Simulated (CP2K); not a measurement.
# AlGeNH4O (SMILES [NH2][GeH]1[O][AlH]1) at BLYP-D3(BJ)/DZVP-MOLOPT-SR-GTH (core potential)

Aim: the energy change on altering one bond length of AlGeNH4O at BLYP-D3(BJ)/DZVP-MOLOPT-SR-GTH (core potential), from 2 runs. 

The results are computed with CP2K 2026.2.

1 further run of the same task is left out (set aside as unsound or not needed).

## 1. Starting point

The species is AlGeNH4O (8 atoms), meant as a singlet with charge 0. As SMILES, `[NH2][GeH]1[O][AlH]1`. Geometry: relaxed at PBE0-D4/def2-TZVP. This is one conformer, not always the lowest.

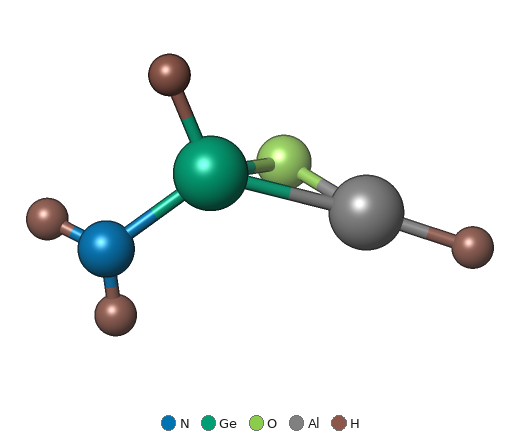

The structure, seen from a chosen angle (nitrogen blue, germanium teal, oxygen green, aluminium grey, hydrogen brown).

## 2. The energy at BLYP-D3(BJ)/DZVP-MOLOPT-SR-GTH (core potential)

Input file calc.inp:

```
&GLOBAL
  PROJECT calc
  RUN_TYPE ENERGY
  PRINT_LEVEL MEDIUM
&END GLOBAL
&FORCE_EVAL
  METHOD Quickstep
  &DFT
    BASIS_SET_FILE_NAME BASIS_MOLOPT
    POTENTIAL_FILE_NAME GTH_POTENTIALS
    &QS
      METHOD GPW
      EPS_DEFAULT 1.0E-10
    &END QS
    # real-space grids
    &MGRID
      CUTOFF 400
      REL_CUTOFF 50
      NGRIDS 4
    &END MGRID
    # no periodic images
    &POISSON
      PERIODIC NONE
      POISSON_SOLVER MULTIPOLE
    &END POISSON
    # SCF settings
    &SCF
      SCF_GUESS ATOMIC
      EPS_SCF 1.0E-06
      MAX_SCF 40
      &OT
        MINIMIZER DIIS
        PRECONDITIONER FULL_ALL
      &END OT
      &OUTER_SCF
        EPS_SCF 1.0E-06
        MAX_SCF 10
      &END OUTER_SCF
    &END SCF
    &XC
      &XC_FUNCTIONAL BLYP
      &END XC_FUNCTIONAL
      &VDW_POTENTIAL
        POTENTIAL_TYPE PAIR_POTENTIAL
        &PAIR_POTENTIAL
          TYPE DFTD3(BJ)
          PARAMETER_FILE_NAME dftd3.dat
          REFERENCE_FUNCTIONAL BLYP
          R_CUTOFF 15
        &END PAIR_POTENTIAL
      &END VDW_POTENTIAL
    &END XC
    &PRINT
      &MOMENTS
        PERIODIC F
        REFERENCE COM
        MAX_MOMENT 1
      &END MOMENTS
      &MO_CUBES
        NLUMO 3
        NHOMO -1
        WRITE_CUBE F
      &END MO_CUBES
      &HIRSHFELD OFF
      &END HIRSHFELD
    &END PRINT
  &END DFT
  # structure
  &SUBSYS
    &CELL
      ABC 9.9 12.5 10.2
      PERIODIC NONE
    &END CELL
    &COORD
      SCALED T
      N    0.42135354   0.64514000   0.54210784
      Ge   0.54658586   0.53871600   0.55313725
      O    0.64137374   0.51102800   0.39525490
      Al   0.56602020   0.39015600   0.41627451
      H    0.45550505   0.72082000   0.55166667
      H    0.35252525   0.64040400   0.46950980
      H    0.64747475   0.57966000   0.65691176
      H    0.55795960   0.27918000   0.34308824
    &END COORD
    &KIND N
      BASIS_SET DZVP-MOLOPT-SR-GTH-q5
      POTENTIAL GTH-BLYP-q5
    &END KIND
    &KIND Ge
      BASIS_SET DZVP-MOLOPT-SR-GTH-q4
      POTENTIAL GTH-BLYP-q4
    &END KIND
    &KIND O
      BASIS_SET DZVP-MOLOPT-SR-GTH-q6
      POTENTIAL GTH-BLYP-q6
    &END KIND
    &KIND Al
      BASIS_SET DZVP-MOLOPT-SR-GTH-q3
      POTENTIAL GTH-BLYP-q3
    &END KIND
    &KIND H
      BASIS_SET DZVP-MOLOPT-SR-GTH-q1
      POTENTIAL GTH-BLYP-q1
    &END KIND
  &END SUBSYS
&END FORCE_EVAL
```

The run is started by

```
$ OMP_NUM_THREADS=1 cp2k.psmp -i calc.inp -o calc.out
```

The log of the run:

```text
CP2K| version string:                                       CP2K version 2026.2
 CP2K| Input file name                                                  calc.inp

 GLOBAL| Basis set file name                                        BASIS_MOLOPT
 GLOBAL| Potential file name                                      GTH_POTENTIALS
 GLOBAL| Coordinate file name                                      __STD_INPUT__
 GLOBAL| Method name                                                        CP2K
 GLOBAL| Project name                                                       calc
 GLOBAL| Run type                                                         ENERGY
 GLOBAL| FFT library                                                       FFTW3
 GLOBAL| Diagonalization library                                       ScaLAPACK
 GLOBAL| Global print level                                               MEDIUM
 GLOBAL| Total number of message passing processes                             1
 GLOBAL| Number of threads for this process                                    1
 GLOBAL| CPU model name                                                  UNKNOWN

 CELL| Volume [angstrom^3]:                                          1262.250000
 CELL| Vector a [angstrom]:       9.900     0.000     0.000   |a| =     9.900000
 CELL| Vector b [angstrom]:       0.000    12.500     0.000   |b| =    12.500000
 CELL| Vector c [angstrom]:       0.000     0.000    10.200   |c| =    10.200000
 CELL| Angle (b,c), alpha [degree]:                                    90.000000
 CELL| Angle (a,c), beta  [degree]:                                    90.000000
 CELL| Angle (a,b), gamma [degree]:                                    90.000000
 CELL| Numerically orthorhombic:                                             YES
 CELL| Periodicity                                                          NONE

 GENERATE|  Preliminary Number of Bonds generated:                             0
 GENERATE|  Achieved consistency in connectivity generation.

 PW_GRID| Information for grid number                                          1
 PW_GRID| Cutoff [a.u.]                                                     20.4
 PW_GRID| spherical cutoff:                                                   NO
 PW_GRID|   Bounds   1              0      49                Points:          50
 PW_GRID|   Bounds   2              0      49                Points:          50
 PW_GRID|   Bounds   3              0      49                Points:          50
 PW_GRID| Volume element (a.u.^3)  0.6814E-01     Volume (a.u.^3)      8518.0853
 PW_GRID| Grid span                                                    HALFSPACE

 DFT| Spin restricted Kohn-Sham (RKS) calculation                            RKS
 DFT| Multiplicity                                                             1
 DFT| Number of spin states                                                    1
 DFT| Charge                                                                   0
 DFT| Self-interaction correction (SIC)                                       NO
 DFT| Cutoffs: density                                              1.000000E-10
 DFT|          gradient                                             1.000000E-10
 DFT|          tau                                                  1.000000E-10
 DFT|          cutoff_smoothing_range                               0.000000E+00
 DFT| XC density smoothing                                                  NONE
 DFT| XC derivatives                                                          PW

 FUNCTIONAL| BECKE88:
 FUNCTIONAL| LYP:

 vdW POTENTIAL|                                                   Pair Potential
 vdW POTENTIAL|          DFT-D3 (Version 3.1)
 vdW POTENTIAL|          Potential Form: S. Grimme et al, JCP 132: 154104 (2010)
 vdW POTENTIAL|          BJ Damping: S. Grimme et al, JCC 32: 1456 (2011)
 vdW POTENTIAL|          Cutoff Radius [Bohr]:                             28.35
 vdW POTENTIAL|          s6 Scaling Factor:                               1.0000
 vdW POTENTIAL|          a1 Damping Factor:                               0.4298
 vdW POTENTIAL|          s8 Scaling Factor:                               2.6996
 vdW POTENTIAL|          a2 Damping Factor:                               4.2359
 vdW POTENTIAL|          Cutoff for CN calculation:                   0.1000E-05

 QS| Method:                                                                 GPW
 QS| Density plane wave grid type                        NON-SPHERICAL FULLSPACE
 QS| Number of grid levels:                                                    4
 QS| Density cutoff [a.u.]:                                                200.0
 QS| Multi grid cutoff [a.u.]: 1) grid level                               200.0
 QS|                           2) grid level                                66.7
 QS|                           3) grid level                                22.2
 QS|                           4) grid level                                 7.4
 QS| Grid level progression factor:                                          3.0
 QS| Relative density cutoff [a.u.]:                                        25.0
 QS| Interaction thresholds: eps_pgf_orb:                                1.0E-05
 QS|                         eps_filter_matrix:                          0.0E+00
 QS|                         eps_core_charge:                            1.0E-12
 QS|                         eps_rho_gspace:                             1.0E-10
 QS|                         eps_rho_rspace:                             1.0E-10
 QS|                         eps_gvg_rspace:                             1.0E-05
[... 191 lines left out ...]
  Step     Update method      Time    Convergence         Total energy    Change
[... 1 line left out ...]
  Decoupling Energy:                                               0.0063375203
[... 1 line left out ...]
  Decoupling Energy:                                               0.0016540525
[... 1 line left out ...]
  Decoupling Energy:                                               0.0059259067
[... 1 line left out ...]
  Decoupling Energy:                                               0.0005058323
[... 1 line left out ...]
  Decoupling Energy:                                               0.0004817135
[... 1 line left out ...]
  Decoupling Energy:                                               0.0001433069
[... 1 line left out ...]
  Decoupling Energy:                                               0.0001804503
[... 1 line left out ...]
  Decoupling Energy:                                               0.0000458114
[... 1 line left out ...]
  Decoupling Energy:                                               0.0003371849
[... 1 line left out ...]
  Decoupling Energy:                                               0.0000662881
[... 1 line left out ...]
  Decoupling Energy:                                               0.0001247253
[... 1 line left out ...]
  Decoupling Energy:                                               0.0001162821
[... 1 line left out ...]
  Decoupling Energy:                                               0.0000858306
[... 1 line left out ...]
  Decoupling Energy:                                               0.0000979989
[... 1 line left out ...]
  Decoupling Energy:                                               0.0001014015
[... 1 line left out ...]
  Decoupling Energy:                                               0.0001055152
[... 1 line left out ...]
  Decoupling Energy:                                               0.0000966741
[... 1 line left out ...]
  Decoupling Energy:                                               0.0001000615
[... 1 line left out ...]
  Decoupling Energy:                                               0.0000990087
[... 1 line left out ...]
  Decoupling Energy:                                               0.0000991286
[... 1 line left out ...]
  Decoupling Energy:                                               0.0000990990
[... 1 line left out ...]
  Decoupling Energy:                                               0.0000989795
[... 1 line left out ...]
  Decoupling Energy:                                               0.0000991721
[... 1 line left out ...]
  Decoupling Energy:                                               0.0000994029
[... 1 line left out ...]
  Decoupling Energy:                                               0.0000987577
[... 1 line left out ...]
  Decoupling Energy:                                               0.0000991793
[... 1 line left out ...]
  Decoupling Energy:                                               0.0000990148
[... 1 line left out ...]
  Decoupling Energy:                                               0.0000990496
[... 1 line left out ...]
  Decoupling Energy:                                               0.0000990697
[... 1 line left out ...]
  Decoupling Energy:                                               0.0000990420
[... 1 line left out ...]
  Decoupling Energy:                                               0.0000990609
[... 1 line left out ...]
  Decoupling Energy:                                               0.0000990719
[... 1 line left out ...]
  Decoupling Energy:                                               0.0000990286
[... 1 line left out ...]
  Decoupling Energy:                                               0.0000990692
[... 1 line left out ...]
  Decoupling Energy:                                               0.0000990506
[... 1 line left out ...]
  Decoupling Energy:                                               0.0000990590
[... 1 line left out ...]
  Decoupling Energy:                                               0.0000990617
[... 1 line left out ...]
  Decoupling Energy:                                               0.0000990573
[... 1 line left out ...]
  Decoupling Energy:                                               0.0000990619
[... 1 line left out ...]
  Decoupling Energy:                                               0.0000990623
[... 9 lines left out ...]
  Overlap energy of the core charge distribution:               0.00000087278893
  Self energy of the core charge distribution:                -86.29322855477335
  Core Hamiltonian energy:                                     24.50394622275222
  Hartree energy:                                              36.92274267357170
  Exchange-correlation energy:                                 -9.35680293679702
  Dispersion energy:                                           -0.01213454571055

  Total energy:                                               -34.23547626816806

  outer SCF iter =    1 RMS gradient =   0.14E-05 energy =        -34.2354762682

  ----------------------------------- OT ---------------------------------------
  Minimizer      : DIIS                : direct inversion
                                         in the iterative subspace
                                         using   7 DIIS vectors
                                         safer DIIS on
  Preconditioner : FULL_ALL            : diagonalization, state selective
  Precond_solver : DEFAULT
  stepsize       :    0.15000000                  energy_gap     :    0.08000000
  eps_taylor     :   0.10000E-15                  max_taylor     :             4
  ----------------------------------- OT ---------------------------------------

  Step     Update method      Time    Convergence         Total energy    Change
  ------------------------------------------------------------------------------
  Decoupling Energy:                                               0.0000990562
     1 OT DIIS     0.15E+00    3.0     0.00000122       -34.2354762682 -6.90E-11
  Decoupling Energy:                                               0.0000990683
     2 OT DIIS     0.15E+00    1.6     0.00000133       -34.2354762683 -4.98E-11
  Decoupling Energy:                                               0.0000990591
     3 OT DIIS     0.15E+00    1.4     0.00000040       -34.2354762683 -4.13E-11

  *** SCF run converged in     3 steps ***

  Electronic density on regular grids:        -21.9999999995        0.0000000005
  Core density on regular grids:               21.9999999973       -0.0000000027
  Total charge density on r-space grids:       -0.0000000023
  Total charge density g-space grids:          -0.0000000023

  Overlap energy of the core charge distribution:               0.00000087278893
  Self energy of the core charge distribution:                -86.29322855477335
  Core Hamiltonian energy:                                     24.50393292590510
  Hartree energy:                                              36.92275329847435
  Exchange-correlation energy:                                 -9.35680026501259
  Dispersion energy:                                           -0.01213454571055

  Total energy:                                               -34.23547626832811

  outer SCF iter =    2 RMS gradient =   0.40E-06 energy =        -34.2354762683
  outer SCF loop converged in   2 iterations or   43 steps

 !-----------------------------------------------------------------------------!
                     Mulliken Population Analysis

 #  Atom  Element  Kind  Atomic population                           Net charge
       1     N        1          5.434972                             -0.434972
       2     Ge       2          3.414364                              0.585636
       3     O        3          6.594038                             -0.594038
[... 4 lines of this table left out ...]
       8     H        5          0.946312                              0.053688
 # Total charge                             22.000000                  0.000000

 !-----------------------------------------------------------------------------!

 ELECTRIC/MAGNETIC MOMENTS
  Reference Point [Bohr]             10.24144313     12.21368864      9.71491861
  Charges
    Electronic=    -22.00000000    Core=    22.00000000    Total=     0.00000000
  Dipoles are based on the traditional operator.
  Dipole moment [Debye]
    X= -0.9383062E+00 Y= -0.1087748E+01 Z=  0.1755933E+00  Total=      1.4472202

  Eigenvalues of the occupied subspace spin            1
 ---------------------------------------------
      -0.81668997     -0.75065894     -0.46755710     -0.42536597
      -0.35536692     -0.33064106     -0.30187685     -0.28186604
      -0.24417323     -0.21371646     -0.17866129
 Fermi Energy [eV] :   -4.861621

  Using OT eigensolver for additional unoccupied orbitals spin            1
  Lowest Eigenvalues of the unoccupied subspace spin            1
 -----------------------------------------------------
 OT| Eigensolver reached convergence in 155 iterations
      -0.06193191     -0.05093833     -0.01161205

 HOMO - LUMO gap [eV] :    3.176368

 ENERGY| Total FORCE_EVAL ( QS ) energy [hartree]            -34.235476268328107

 MEMORY| Estimated peak process memory [MiB]                                 972

 -------------------------------------------------------------------------------
 ----                             MULTIGRID INFO                            ----
 -------------------------------------------------------------------------------
 count for grid        1:          22303          cutoff [a.u.]          200.00
 count for grid        2:          12273          cutoff [a.u.]           66.67
 count for grid        3:           8441          cutoff [a.u.]           22.22
 count for grid        4:           2175          cutoff [a.u.]            7.41
 total gridlevel count  :          45192

 -------------------------------------------------------------------------------
 -                                                                             -
 -                                T I M I N G                                  -
 -                                                                             -
 -------------------------------------------------------------------------------
 SUBROUTINE                       CALLS  ASD         SELF TIME        TOTAL TIME
                                MAXIMUM       AVERAGE  MAXIMUM  AVERAGE  MAXIMUM
 CP2K                                 1  1.0    0.144    0.144   65.318   65.318
 qs_energies                          1  2.0    0.000    0.000   64.596   64.596
 scf_env_do_scf                       1  3.0    0.000    0.000   63.433   63.433
 scf_env_do_scf_inner_loop           43  4.0    0.004    0.004   60.766   60.766
 qs_ks_update_qs_env                 45  5.0    0.000    0.000   52.321   52.321
 rebuild_ks_matrix                   43  6.0    0.000    0.000   52.318   52.318
 qs_ks_build_kohn_sham_matrix        43  7.0    0.005    0.005   52.318   52.318
 fft_wrap_pw1pw2                    737 10.3    0.013    0.013   47.724   47.724
 fft_wrap_pw1pw2_200                476 11.8    5.227    5.227   46.394   46.394
 qs_vxc_create                       43  8.0    0.001    0.001   38.893   38.893
 xc_vxc_pw_create                    43  9.0    0.485    0.485   38.893   38.893
 xc_pw_derive                       258 11.0    0.003    0.003   27.275   27.275
 fft3d_s                            738 12.3   25.748   25.748   25.758   25.758
 xc_pw_divergence                    43 10.0    0.001    0.001   20.135   20.135
 xc_rho_set_and_dset_create          43 10.0    1.931    1.931   18.108   18.108
 -------------------------------------------------------------------------------

 -------------------------------------------------------------------------------
```

Run time: 66 s. Hardware: 1 thread of Arm Neoverse V1, shared host; peak memory 0.98 GiB.

(Part 1 of 2 ends here.)
